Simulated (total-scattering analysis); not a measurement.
# Liquid PbCl₂: G(r) peak by peak

Liquid PbCl₂ at 850 K, in a periodic box of 72 atoms; ab initio molecular dynamics, DFT, LDA, Gaussian and plane waves, DZVP-MOLOPT-SR basis, GTH potentials, 280 Ry, CSVR thermostat, no spin, fixed volume, run in CP2K. The density is 4.90 g/cm³. All curves are averages over 3.5 ps. That is long enough for bond lengths and angles, too short for slow changes of the network. How it was made: a classical melt of ZrO2 with the elements renamed and the cell rescaled, then run at 980 K with a minimal basis and set to 850 K at once.

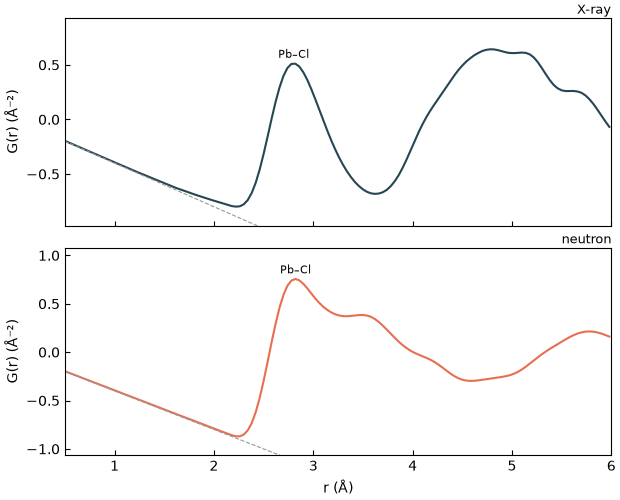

In the X-ray curve the peak at 2.80 Å comes mainly from Pb–Cl pairs. In the neutron curve the peak at 2.82 Å comes mainly from Pb–Cl pairs. X-rays bring out Pb–Pb (50 % of their weight at Q = 0, 11 % for neutrons), neutrons Cl–Cl (45 % against 9 %). Each Pb has 6.9 Cl neighbours up to 4.04 Å, the first minimum of that pair's own function. At small r no two atoms meet, and G(r) follows −4πρ₀r (dashed) with ρ₀ = 0.0318 atoms per Å³. Measured curves are checked by that slope. The curves include the broadening of a measurement up to Q = 20 Å⁻¹ with a Lorch window.

Unless a measurement is named, the values are calculated.

Cost of the run (CP2K, dynamics, LDA, PbCl2, 72 atoms, basis DZVP): 1.5 h of wall time on 4 MPI ranks of Arm Neoverse V2, shared host.
